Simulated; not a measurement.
# Geometry relaxation of Ru

System: Ru (P6₃/mmc, 2 atoms in the cell).
Method: DFT, LDA, plane waves, PAW.

The structure was built on a prototype by a generator; it need not be a known phase. The run did not end well. Figures and captions count atoms from 1; the log counts them from 0 in places.

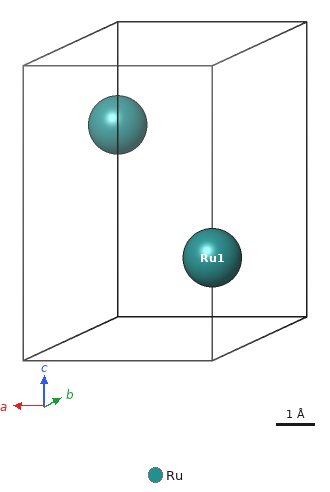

Fig. 1: The starting structure (spheres-only view of the cell of the calculation, seen at an oblique angle; atoms are numbered from 1 in the order of the input). An atom can appear more than once, as a periodic image.

### The input
```yaml
crystal:
  lattice:
    - [5.01208091, 0.0, 0.0]
    - [-2.50604046, 4.34058939, 0.0]
    - [0.0, 0.0, 8.11957108]
  atoms:
    - { symbol: Ru, position: [0.3333333333, 0.6666666667, 0.25] }
    - { symbol: Ru, position: [0.6666666667, 0.3333333333, 0.75] }
kpoints:
  mp_grid: { grid: [18, 18, 10] }
scf:
  occupations: { method: fermi_dirac, width: 0.08 }
  max_iter: 100
hamiltonian:
  xc: lda
  pseudopotentials: { kind: paw }
output:
  forces: true
  stress: true
relax:
  f_tol: 0.005
  max_steps: 40
  cell: {}
```

Command:
```bash
dft run input.yaml --threads 1 --pin off --max-ram 2048MiB --backend cpu --events-out ev --progress --plain --runs-dir out
```

### Log
```
The last accepted step is kept in [file] (removed where the run ends without a failure and the disk answers)
Engine: dft, aarch64-unknown-linux-gnu
Pseudopotentials: kind: paw
Pseudopotential: Ru, paw, valence charge 16, recommended cutoff 420 eV (normal), Ru.paw
Functional definition: SPW92
  exchange = slater_x
  correlation = pw_c
Crystal: 2 atoms, lattice volume = 176.644 Å³
Basis set: ecut = 420 eV, 3453 PW (Γ)
Bands: 20, of which v1, the nominal top of the filled ones, is band 16 counted from 1 (15 counted from 0)
Symmetry: 24 space group operations
Space group: P63/mmc (ITA 194), of the structure as read, at distance tolerance 5.6e-5 Å
k-points: 222 of 3240
Non-local potential: Ru, projectors of the file, l = 0: 3, l = 1: 2, l = 2: 2, l = 3: 1
PAW form: soft (Blöchl's): semilocal exchange-correlation on the pseudo side does not see the compensation charge
PAW frozen core: Ru, regenerated for the run's functional, and the local potential with it (the file was generated under x = pbe(κ = 0.804, μ = 0.2195149727645171), c = pbe(β = 0.06672455060314922))
PAW one-centre angular grid: Ru, 590 points (default); XC on 64 Gauss nodes
Initial density: superposition of atomic densities (neutral atoms: chi_scale 0, normalization atom), corrected by the library's trained network
Initial wavefunctions: pseudopotential atomic-orbital guess
Functional: x = slater, c = lda
SCF iter   1: F=—  HF=-11498.455708 eV  |F-HF|=—  |Δ(HF+E_count)|=         —  Δρ=3.36e-3  dr2=3.66e-2  ethr=1.77e-3  ⟨swp⟩=4.7  Hψ=36395  notcnv=0
automatic band count: the SCF goes on with 24 bands, as 20 were too few: the levels above may hold too much charge
preconditioner: auto → LDOS  [metal: Δε(μ)=0.000 eV  Ē_g=2.646 eV  σ=0.080 eV  W_gap=0.00  n_scr=22 (ndim 8)  ℏωp=11.2 eV  f_vac=0.254  D(μ)=37.44/eV (n_scr^D=700)  β→1.0]
SCF iter   2: F=—  HF=-11498.454331 eV  |F-HF|=—  |Δ(HF+E_count)|=   1.38e-3  Δρ=2.38e-3  dr2=6.46e-3  ethr=1.14e-4  ⟨swp⟩=1.0  Hψ=7106  notcnv=0
SCF iter   3: F=—  HF=-11498.460687 eV  |F-HF|=—  |Δ(HF+E_count)|=   6.36e-3  Δρ=9.15e-3  dr2=7.02e-2  ethr=2.02e-5  ⟨swp⟩=2.2  Hψ=9370  notcnv=0  recentre
SCF iter   4: F=—  HF=-11498.453746 eV  |F-HF|=—  |Δ(HF+E_count)|=   6.94e-3  Δρ=4.00e-4  dr2=3.11e-4  ethr=2.02e-5  ⟨swp⟩=2.0  Hψ=9194  notcnv=0
SCF iter   5: F=—  HF=-11498.453736 eV  |F-HF|=—  |Δ(HF+E_count)|=   1.09e-5  Δρ=1.06e-4  dr2=9.58e-6  ethr=9.73e-7  ⟨swp⟩=1.0  Hψ=5328  notcnv=0
SCF iter   6: F=—  HF=-11498.453657 eV  |F-HF|=—  |Δ(HF+E_count)|=   7.88e-5  Δρ=4.01e-5  dr2=9.67e-7  ethr=2.99e-8  ⟨swp⟩=2.3  Hψ=7585  notcnv=0
SCF iter   7: F=-11498.453658 eV  HF=-11498.453657 eV  |F-HF|=1.05e-7  |Δ(HF+E_count)|=   7.37e-7  Δρ=8.91e-6  dr2=7.18e-8  ethr=3.13e-10  ⟨swp⟩=3.0  Hψ=19967  notcnv=0
SCF 1 converged in 7 iterations: F = -11498.453658 eV  dr2 = 7.18e-8
  greatest PAW one-centre occupation: 1.000 electrons in one spin orbital (limit 2), on the Ru atom at site 1 (counted from 0), in its partial waves of l = 0
relax step   1: F+E_penalty+E_count = -11498.45365753 eV  Δ(F+E_penalty+E_count) = +0.000e0 eV  max|allowed force component| = 2.530e-18 eV/Å  Δτ_max = 0.0000 Å  P = -3.254 GPa  Ω = 176.644 Å³  (7 SCF iters, dr2 threshold 1.00e-7 eV, accepted)
Crystal: 2 atoms, lattice volume = 157.070 Å³
Basis set: ecut = 420 eV, 3027 PW (Γ)
Bands: 24, of which v1, the nominal top of the filled ones, is band 16 counted from 1 (15 counted from 0)
Initial density: handed on by an earlier stage of this run
Initial wavefunctions: those handed on with the density
iter 1 solved again at ethr=2.41e-4 eV; its pass at ethr=3.10e-3 eV (dr2=7.70e-2 eV) is discarded
SCF iter   1: F=—  HF=-11498.932793 eV  |F-HF|=—  |Δ(HF+E_count)|=         —  Δρ=5.33e-3  dr2=8.33e-2  ethr=2.41e-4  ⟨swp⟩=1.0  Hψ=27108  notcnv=0
preconditioner: auto → LDOS  [metal: Δε(μ)=0.001 eV  Ē_g=2.688 eV  σ=0.080 eV  W_gap=0.00  n_scr=22 (ndim 8)  ℏωp=11.9 eV  f_vac=0.201  D(μ)=34.12/eV (n_scr^D=662)  β→1.0]
SCF iter   2: F=—  HF=-11498.920864 eV  |F-HF|=—  |Δ(HF+E_count)|=   1.19e-2  Δρ=1.84e-3  dr2=3.55e-3  ethr=2.41e-4  ⟨swp⟩=2.3  Hψ=7058  notcnv=0
SCF iter   3: F=—  HF=-11498.921068 eV  |F-HF|=—  |Δ(HF+E_count)|=   2.04e-4  Δρ=2.83e-3  dr2=8.38e-3  ethr=1.11e-5  ⟨swp⟩=2.0  Hψ=9412  notcnv=0
SCF iter   4: F=—  HF=-11498.923154 eV  |F-HF|=—  |Δ(HF+E_count)|=   2.09e-3  Δρ=6.28e-3  dr2=2.91e-2  ethr=1.11e-5  ⟨swp⟩=2.3  Hψ=8642  notcnv=0  recentre
SCF iter   5: F=—  HF=-11498.920246 eV  |F-HF|=—  |Δ(HF+E_count)|=   2.91e-3  Δρ=1.27e-3  dr2=1.67e-3  ethr=1.11e-5  ⟨swp⟩=2.0  Hψ=8851  notcnv=0
SCF iter   6: F=—  HF=-11498.920072 eV  |F-HF|=—  |Δ(HF+E_count)|=   1.73e-4  Δρ=2.72e-4  dr2=7.46e-5  ethr=5.22e-6  ⟨swp⟩=1.0  Hψ=5344  notcnv=0
SCF iter   7: F=—  HF=-11498.919974 eV  |F-HF|=—  |Δ(HF+E_count)|=   9.87e-5  Δρ=2.91e-5  dr2=9.97e-7  ethr=2.33e-7  ⟨swp⟩=1.0  Hψ=5438  notcnv=0
SCF iter   8: F=-11498.919974 eV  HF=-11498.919974 eV  |F-HF|=3.17e-10  |Δ(HF+E_count)|=   2.39e-7  Δρ=3.06e-6  dr2=1.53e-8  ethr=6.25e-10  ⟨swp⟩=4.0  Hψ=16957  notcnv=0
SCF 2 converged in 8 iterations: F = -11498.919974 eV  dr2 = 1.53e-8
relax step   2: F+E_penalty+E_count = -11498.91997378 eV  Δ(F+E_penalty+E_count) = -4.663e-1 eV  max|allowed force component| = 1.156e-18 eV/Å  Δτ_max = 0.0000 Å  P = -4.453 GPa  Ω = 157.070 Å³  energy of the carried Pulay correction = +2.135e-4 eV  (8 SCF iters, dr2 threshold 2.00e-7 eV, accepted)
Crystal: 2 atoms, lattice volume = 134.888 Å³
Basis set: ecut = 420 eV, 2635 PW (Γ)
iter 1 solved again at ethr=5.59e-4 eV; its pass at ethr=3.10e-3 eV (dr2=1.79e-1 eV) is discarded
SCF iter   1: F=—  HF=-11499.701203 eV  |F-HF|=—  |Δ(HF+E_count)|=         —  Δρ=8.52e-3  dr2=1.79e-1  ethr=5.59e-4  ⟨swp⟩=1.0  Hψ=29527  notcnv=0
preconditioner: auto → LDOS  [metal: Δε(μ)=0.000 eV  Ē_g=2.863 eV  σ=0.080 eV  W_gap=0.00  n_scr=22 (ndim 8)  ℏωp=12.8 eV  f_vac=0.099  D(μ)=29.04/eV (n_scr^D=548)  β→1.0]
SCF iter   2: F=—  HF=-11499.673836 eV  |F-HF|=—  |Δ(HF+E_count)|=   2.74e-2  Δρ=3.04e-3  dr2=7.83e-3  ethr=5.59e-4  ⟨swp⟩=2.0  Hψ=8423  notcnv=0
SCF iter   3: F=—  HF=-11499.674513 eV  |F-HF|=—  |Δ(HF+E_count)|=   6.76e-4  Δρ=4.91e-3  dr2=1.98e-2  ethr=2.45e-5  ⟨swp⟩=2.0  Hψ=9845  notcnv=0
SCF iter   4: F=—  HF=-11499.676965 eV  |F-HF|=—  |Δ(HF+E_count)|=   2.45e-3  Δρ=8.23e-3  dr2=4.25e-2  ethr=2.45e-5  ⟨swp⟩=2.3  Hψ=8638  notcnv=0
SCF iter   5: F=—  HF=-11499.672759 eV  |F-HF|=—  |Δ(HF+E_count)|=   4.21e-3  Δρ=3.37e-3  dr2=7.24e-3  ethr=2.45e-5  ⟨swp⟩=1.0  Hψ=5432  notcnv=0
SCF iter   6: F=—  HF=-11499.671939 eV  |F-HF|=—  |Δ(HF+E_count)|=   8.20e-4  Δρ=7.04e-4  dr2=3.03e-4  ethr=2.26e-5  ⟨swp⟩=1.0  Hψ=5376  notcnv=0
SCF iter   7: F=—  HF=-11499.671905 eV  |F-HF|=—  |Δ(HF+E_count)|=   3.41e-5  Δρ=7.28e-5  dr2=2.79e-6  ethr=9.47e-7  ⟨swp⟩=1.0  Hψ=5336  notcnv=0
SCF iter   8: F=—  HF=-11499.671823 eV  |F-HF|=—  |Δ(HF+E_count)|=   8.24e-5  Δρ=1.17e-5  dr2=8.00e-8  ethr=6.25e-10  ⟨swp⟩=3.0  Hψ=20493  notcnv=0
SCF iter   9: F=-11499.671823 eV  HF=-11499.671823 eV  |F-HF|=1.03e-8  |Δ(HF+E_count)|=   3.87e-9  Δρ=4.38e-6  dr2=1.45e-8  ethr=2.50e-10  ⟨swp⟩=2.1  Hψ=15653  notcnv=0
SCF 3 converged in 9 iterations: F = -11499.671823 eV  dr2 = 1.45e-8
relax step   3: F+E_penalty+E_count = -11499.67182279 eV  Δ(F+E_penalty+E_count) = -7.518e-1 eV  max|allowed force component| = 2.168e-18 eV/Å  Δτ_max = 0.0000 Å  P = -6.573 GPa  Ω = 134.888 Å³  energy of the carried Pulay correction = +4.879e-4 eV  (9 SCF iters, dr2 threshold 2.00e-7 eV, accepted)
Crystal: 2 atoms, lattice volume = 114.941 Å³
Basis set: ecut = 420 eV, 2297 PW (Γ)
iter 1 solved again at ethr=7.97e-4 eV; its pass at ethr=3.10e-3 eV (dr2=2.55e-1 eV) is discarded
SCF iter   1: F=—  HF=-11500.713801 eV  |F-HF|=—  |Δ(HF+E_count)|=         —  Δρ=1.11e-2  dr2=2.54e-1  ethr=7.97e-4  ⟨swp⟩=1.0  Hψ=29964  notcnv=0
preconditioner: auto → LDOS  [metal: Δε(μ)=0.001 eV  Ē_g=3.163 eV  σ=0.080 eV  W_gap=0.00  n_scr=22 (ndim 8)  ℏωp=13.9 eV  f_vac=0.051  D(μ)=23.35/eV (n_scr^D=414)  β→1.0]
SCF iter   2: F=—  HF=-11500.672003 eV  |F-HF|=—  |Δ(HF+E_count)|=   4.18e-2  Δρ=4.07e-3  dr2=1.15e-2  ethr=7.95e-4  ⟨swp⟩=2.0  Hψ=8696  notcnv=0
SCF iter   3: F=—  HF=-11500.672224 eV  |F-HF|=—  |Δ(HF+E_count)|=   2.21e-4  Δρ=4.98e-3  dr2=1.89e-2  ethr=3.59e-5  ⟨swp⟩=2.0  Hψ=10135  notcnv=0
SCF iter   4: F=—  HF=-11500.674284 eV  |F-HF|=—  |Δ(HF+E_count)|=   2.06e-3  Δρ=8.33e-3  dr2=3.63e-2  ethr=3.59e-5  ⟨swp⟩=2.4  Hψ=9279  notcnv=0
SCF iter   5: F=—  HF=-11500.669614 eV  |F-HF|=—  |Δ(HF+E_count)|=   4.67e-3  Δρ=1.94e-3  dr2=2.04e-3  ethr=3.59e-5  ⟨swp⟩=1.0  Hψ=5374  notcnv=0
SCF iter   6: F=—  HF=-11500.669357 eV  |F-HF|=—  |Δ(HF+E_count)|=   2.57e-4  Δρ=2.30e-4  dr2=2.37e-5  ethr=6.36e-6  ⟨swp⟩=1.0  Hψ=5324  notcnv=0
SCF iter   7: F=—  HF=-11500.669282 eV  |F-HF|=—  |Δ(HF+E_count)|=   7.50e-5  Δρ=2.10e-5  dr2=2.84e-7  ethr=7.41e-8  ⟨swp⟩=2.4  Hψ=7683  notcnv=0
SCF iter   8: F=-11500.669282 eV  HF=-11500.669282 eV  |F-HF|=9.03e-8  |Δ(HF+E_count)|=   8.56e-8  Δρ=1.60e-5  dr2=1.42e-7  ethr=6.25e-10  ⟨swp⟩=4.0  Hψ=17204  notcnv=0
SCF 4 converged in 8 iterations: F = -11500.669282 eV  dr2 = 1.42e-7
relax step   4: F+E_penalty+E_count = -11500.66928198 eV  Δ(F+E_penalty+E_count) = -9.975e-1 eV  max|allowed force component| = 7.228e-18 eV/Å  Δτ_max = 0.0000 Å  P = -9.694 GPa  Ω = 114.941 Å³  energy of the carried Pulay correction = +7.705e-4 eV  (8 SCF iters, dr2 threshold 2.00e-7 eV, accepted)
Crystal: 2 atoms, lattice volume = 96.902 Å³
Basis set: ecut = 420 eV, 1859 PW (Γ)
iter 1 solved again at ethr=1.11e-3 eV; its pass at ethr=3.10e-3 eV (dr2=3.55e-1 eV) is discarded
SCF iter   1: F=—  HF=-11502.066330 eV  |F-HF|=—  |Δ(HF+E_count)|=         —  Δρ=1.45e-2  dr2=3.53e-1  ethr=1.11e-3  ⟨swp⟩=1.0  Hψ=30512  notcnv=0
preconditioner: auto → LDOS  [metal: Δε(μ)=0.001 eV  Ē_g=3.601 eV  σ=0.080 eV  W_gap=0.00  n_scr=22 (ndim 8)  ℏωp=15.1 eV  f_vac=0.019  D(μ)=17.46/eV (n_scr^D=312)  β→1.0]
SCF iter   2: F=—  HF=-11502.004003 eV  |F-HF|=—  |Δ(HF+E_count)|=   6.23e-2  Δρ=5.38e-3  dr2=1.62e-2  ethr=1.10e-3  ⟨swp⟩=2.0  Hψ=8716  notcnv=0
```

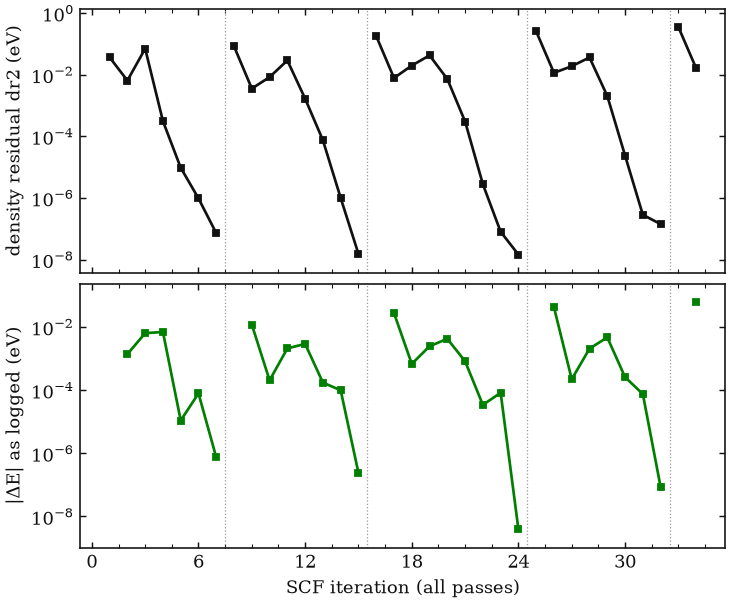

Fig. 2: Convergence of the self-consistent field: density residual dr2 and size of the energy change against the SCF iteration. Dotted lines part the SCF passes that the log prints in full.

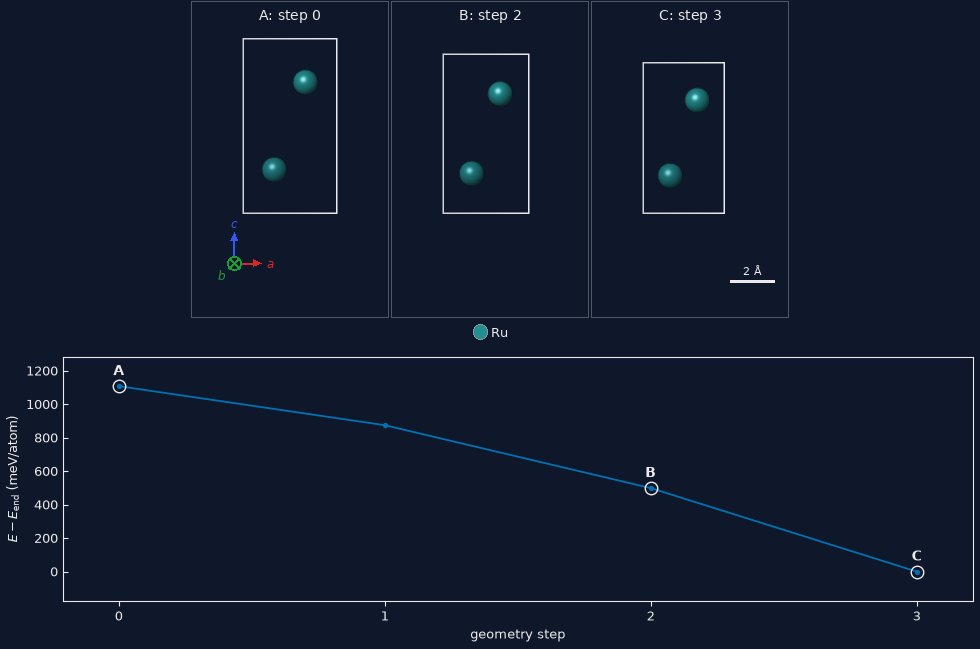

Fig. 3: Frames of the relaxation (ball-and-stick view of the cell of the calculation, along the b axis) above the curves, on which the letters mark them (the first geometry is step 0 here and step 1 in the log).

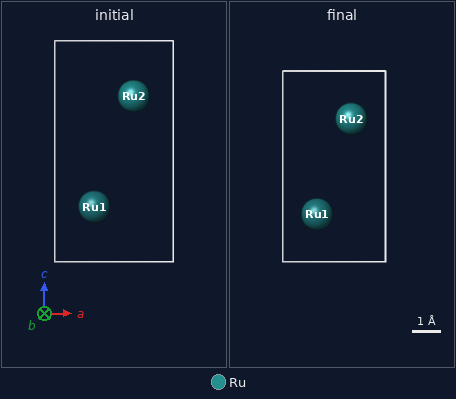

Fig. 4: Before (left) and after (right) the relaxation, at one scale (ball-and-stick view of the cell of the calculation, along the b axis). The run was cut off at its time limit before the relaxation converged, so the last structure is only a point on the way. No atom moves by more than 0.005 Å relative to the cell. Cell: a = b 5.012 → 4.352 Å (−13.2 %), c 8.120 → 7.008 Å (−13.7 %). Volume −34.9 %. The space group stays P6_3/mmc (No. 194). Over 3 geometry steps the energy falls by 1108 meV per atom. All forces vanish by symmetry, so only the cell relaxes. Pressure: −3.25 GPa at the start and −9.69 GPa at the end. (Atoms are counted from 1 in the order of the input.)

```
preconditioner: auto → Kerker (q_TF=auto, 2.268 Å⁻¹)  [metal: Δε(μ)=0.003 eV  Ē_g=3.701 eV  σ=0.080 eV  W_gap=0.01  n_scr=22 (ndim 8)  ℏωp=15.1 eV  f_vac=0.010  D(μ)=18.71/eV (n_scr^D=312)  β→0.5]
```

### Trajectory as extended XYZ (Å, eV, eV/Å), 4 frames, from step=1 to step=4
```
2
Lattice="5.0121 0.0000 0.0000 -2.5060 4.3406 0.0000 0.0000 0.0000 8.1196" Properties=species:S:1:pos:R:3:forces:R:3 step=1 energy=-11498.45366 pressure_GPa=-3.25
Ru    0.0000    2.8937    2.0299    0.0000   0.0000   0.0000
Ru    2.5060    1.4469    6.0897    0.0000   0.0000   0.0000
2
Lattice="4.8223 0.0000 0.0000 -2.4112 4.1763 0.0000 0.0000 0.0000 7.7992" Properties=species:S:1:pos:R:3:forces:R:3 step=2 energy=-11498.91997 pressure_GPa=-4.45
Ru    0.0000    2.7842    1.9498    0.0000   0.0000   0.0000
Ru    2.4112    1.3921    5.8494    0.0000   0.0000   0.0000
2
Lattice="4.5867 0.0000 0.0000 -2.2934 3.9722 0.0000 0.0000 0.0000 7.4035" Properties=species:S:1:pos:R:3:forces:R:3 step=3 energy=-11499.67182 pressure_GPa=-6.57
Ru    0.0000    2.6481    1.8509    0.0000   0.0000   0.0000
Ru    2.2934    1.3241    5.5527    0.0000   0.0000   0.0000
2
Lattice="4.3520 0.0000 0.0000 -2.1760 3.7689 0.0000 0.0000 0.0000 7.0076" Properties=species:S:1:pos:R:3:forces:R:3 step=4 energy=-11500.66928 pressure_GPa=-9.69
Ru    0.0000    2.5126    1.7519    0.0000   0.0000   0.0000
Ru    2.1760    1.2563    5.2557    0.0000   0.0000   0.0000
```

### Outcome

```csv
quantity,value
outcome,stopped at the time limit
space group (tolerance 0.01 Å),P6₃/mmc (194)
final cell,"a = 4.352 Å, b = 4.352 Å, c = 7.008 Å, α = 90.00°, β = 90.00°, γ = 120.00°"
hardware,"1 thread of Arm Neoverse V1, 112 GiB of memory available, shared host"
wall time,3 min
peak memory,0.89 GiB
```

### Diagnosis

The input was spoiled on purpose: a lattice typed in bohr (`crystal.lattice`). Numbers in bohr are read as ångström, so the cell is 1.89 times too large and the atoms hardly bond. The run was cut off by its time limit, so the output is incomplete.
